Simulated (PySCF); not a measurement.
C5H10F2Si: excited-state calculation

- system: C5H10F2Si
- method: TDDFT PBE0/def2-SVPD, vertical, gas phase, core orbitals frozen in the response (PySCF 2.14.0)

The geometry comes from this level: GFN2-xTB.

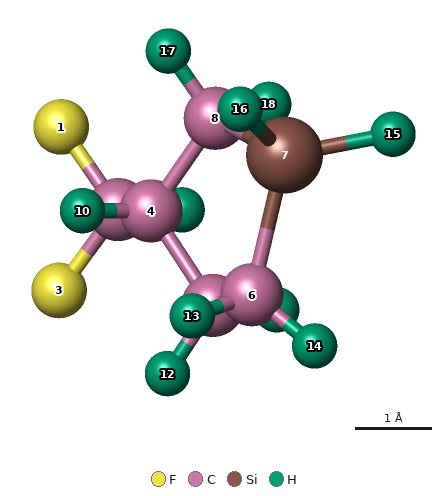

Figure 1. The structure (ball-and-stick view, seen at a tilt; atoms are numbered from 1 in the order of the input).

## The input
```
{"job": {"kind": "uv", "xc": "PBE0", "basis": "def2-SVPD", "nstates": 6, "ntriplets": 2}, "charge": 0, "multiplicity": 1}
F      2.615812    -0.377248     1.538470
C      2.114732     0.157472     0.395732
F      2.674502     1.390976     0.290984
C      0.598073     0.239567     0.446664
C      0.029514     0.878155    -0.822223
C     -1.495911     0.782985    -0.746731
Si    -1.839044    -0.917008     0.049208
C     -0.026990    -1.148382     0.602672
H      2.489327    -0.448052    -0.445018
H      0.332473     0.859701     1.309258
H      0.390199     0.320216    -1.690195
H      0.367433     1.911053    -0.923283
H     -1.879570     1.586266    -0.117254
H     -1.938862     0.917770    -1.730981
H     -2.255425    -1.939895    -0.912146
H     -2.770821    -0.839662     1.175305
H      0.095802    -1.514961     1.619264
H      0.489998    -1.852638    -0.051381
```

The first line tells a small driver script what to run in PySCF; the rest is the geometry in Å.

Hardware: 1 CPU thread, shared host.

Launch command:
```bash
OMP_NUM_THREADS=1 python <driver script> task.json out
```

## The program's output
```
coarse grid: 15432 points
cycle   1  E = -684.6523317492  dE =  8.422e-01  |g| = 6.889e-01  |ddm| = 5.946e+00
cycle   2  E = -684.5787656456  dE =  7.357e-02  |g| = 9.514e-01  |ddm| = 1.787e+00
cycle   3  E = -684.7465327036  dE = -1.678e-01  |g| = 5.167e-02  |ddm| = 1.055e+00
cycle   4  E = -684.7468982507  dE = -3.655e-04  |g| = 2.770e-02  |ddm| = 1.308e-01
cycle   5  E = -684.7470663153  dE = -1.681e-04  |g| = 7.517e-03  |ddm| = 4.858e-02
cycle   6  E = -684.7470802017  dE = -1.389e-05  |g| = 1.208e-03  |ddm| = 1.994e-02
cycle   7  E = -684.7470806106  dE = -4.089e-07  |g| = 2.222e-04  |ddm| = 3.564e-03
final grid: 144896 points
cycle   8  E = -684.8373218373  dE = -4.884e-05  |g| = 9.031e-03  |ddm| = 1.531e-01
cycle   9  E = -684.8373055746  dE =  1.626e-05  |g| = 1.250e-02  |ddm| = 3.105e-02
cycle  10  E = -684.8373415707  dE = -3.600e-05  |g| = 8.234e-04  |ddm| = 1.741e-02
cycle  11  E = -684.8373416969  dE = -1.262e-07  |g| = 2.244e-04  |ddm| = 1.569e-03
cycle  12  E = -684.8373417057  dE = -8.792e-09  |g| = 6.768e-05  |ddm| = 4.099e-04
cycle  13  E = -684.8373417067  dE = -1.038e-09  |g| = 2.279e-05  |ddm| = 1.765e-04
cycle  14  E = -684.8373417069  dE = -1.160e-10  |g| = 2.244e-06  |ddm| = 4.290e-05
```

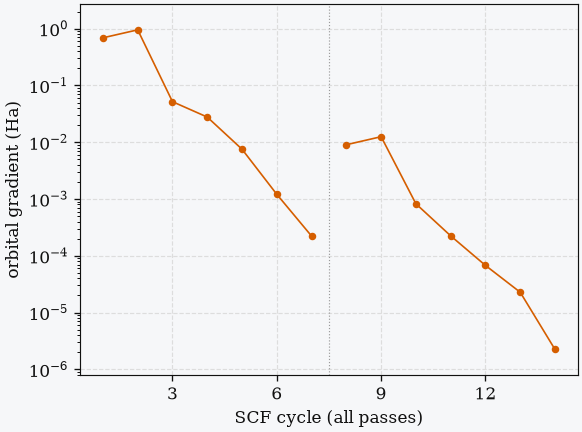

Figure 2. Convergence of the self-consistent field: orbital gradient against the SCF cycle. The dotted line marks the change from a coarse to the final integration grid. The first 7 cycles use a coarse grid, the final grid takes over at cycle 8, and the field converges after 14 cycles in all.

```
converged SCF energy = -684.8373417069

Static polarisability (au): isotropic 84.543, principal 73.290 83.549 96.792

Singlet excitations
state   eV       nm        f      main configurations
  1   7.6754    161.5   0.00720   H->L 0.94
  2   7.8850    157.2   0.10256   H->L+1 0.93
  3   8.0860    153.3   0.03645   H-1->L 0.71, H-1->L+1 0.21
  4   8.1021    153.0   0.04340   H-1->L+1 0.64, H-1->L 0.24
  5   8.3490    148.5   0.00634   H->L+4 0.28, H->L+2 0.26, H-2->L+1 0.19
  6   8.5241    145.5   0.00080   H-2->L+1 0.66, H->L+2 0.26

Triplet excitations (Tamm-Dancoff, eV): 7.1317 7.4320
```

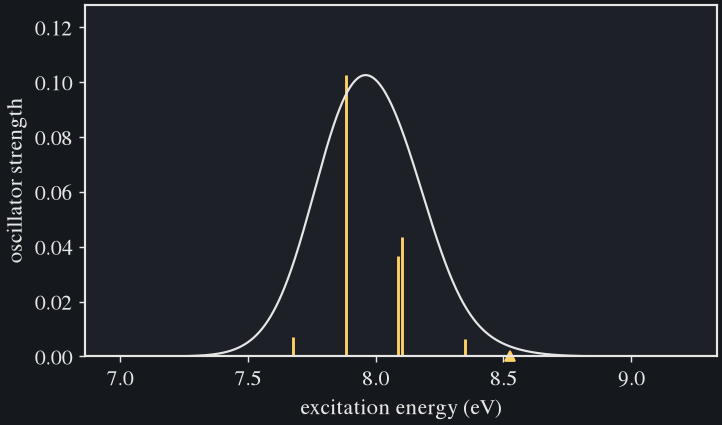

Figure 3. Computed excitations as sticks (degenerate states added up, dark ones marked on the axis), with a Gaussian envelope of 0.35 eV full width at half maximum, scaled to the tallest. Of the 6 states the lowest lies at 7.68 eV (f = 0.007); the strongest line is at 7.88 eV, or 157 nm (f = 0.103).

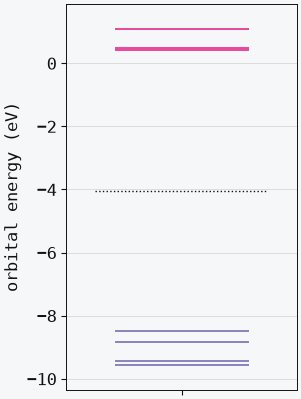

Figure 4. Orbital energies near the frontier; the dotted line parts filled from empty levels, and levels within 0.02 eV of each other stand side by side. Highest filled −8.49 eV, lowest empty 0.41 eV, 8.90 eV apart.

## Results in brief

```csv
quantity,value
outcome,converged
total energy,−684.837342 hartree
HOMO,−8.49 eV
LUMO,0.41 eV
dipole moment,2.24 D
mean polarisability,84.54 a.u.
lowest singlet excitation,7.68 eV
wall time,52 s
peak memory,1 GiB
```

Hardware used: one thread of Arm Neoverse V1. The machine was shared with other jobs.
